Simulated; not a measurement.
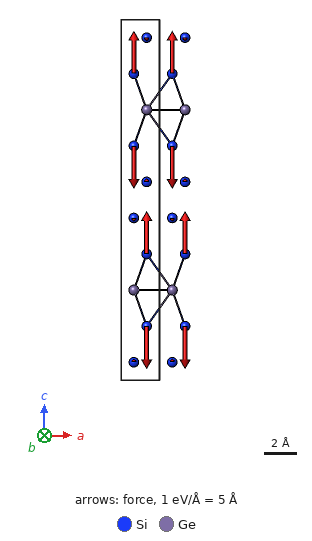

Starting geometry of a crystal of Si4Ge (a generated structure, set up in P6_3/mmc) (coarse preliminary run) with the computed forces as red arrows. A ball-and-stick model of the cell of the calculation, repeated 2 × 1 × 1 with one cell outlined, seen along the b axis.

All numbers below come from an electronic-structure code, DFT PBE, scalar-relativistic, plane waves, PAW. Settings: plane-wave cutoff 420 eV; k-point mesh 6 × 6 × 1; occupations gaussian; smearing width 0.1 eV; no spin polarisation; cell and atoms relaxed; force threshold 0.04 eV/Å; at most 70 steps.

**Is this structure relaxed? If not, where do the atoms go?**

It isn't relaxed: the largest force vector, on Si atoms, is 0.55 eV/Å. The atoms end up moving mostly along the starting forces (cosine between the two patterns 0.95). The largest moves relative to the cell, 0.16 Å, are those of Si atoms. Ge stays in place. The drawn cell changes as follows: a = b 2.833 → 2.863 Å (+1.1 %), c 23.041 → 21.918 Å (−4.9 %); the volume changes by −2.8 %. Among the contacts that change: Ge–Si 2.826 → 2.875 Å, Ge–Ge 2.833 → 2.863 Å. The space group stays P6_3/mmc (No. 194). After 4 accepted moves (5 points after the start) the energy has fallen by 0.709 eV per cell of the calculation. Largest force component: 0.55 eV/Å at the start, 0.037 eV/Å at the end. The pressure goes from −2.12 to 0.08 GPa. The SCF was repeated once at an unchanged geometry on a basis and grid sized afresh for the cell, which shifted the energy by 0.4 meV per cell of the calculation at most. The run took 23 s on 1 thread of Arm Neoverse V1, with other jobs on the host, peak memory 0.4 GiB.

Limits of the set-up: the k-point mesh may be coarse for a cell with partly filled bands.
